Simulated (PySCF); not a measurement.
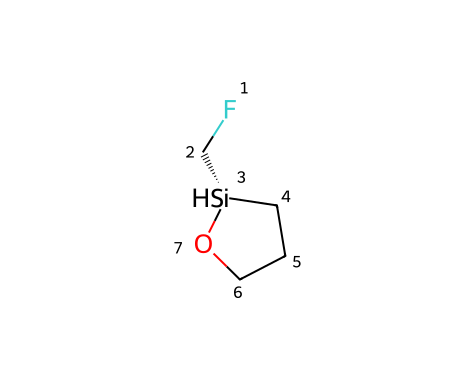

A structural formula, with wedges where it has stereocentres; small numbers name the atoms. The configuration is that of a computed structure (PBE0-D3(BJ)/def2-SVP).

What are the Cahn–Ingold–Prelog descriptors?

Si3: S.

The PBE0-D3(BJ)/def2-SVP geometry optimisation behind this (16 atoms in its input) took 2.7 min on one thread of AMD EPYC 7R43, with a peak memory of 0.59 GiB. The host was shared, so the time is rough.
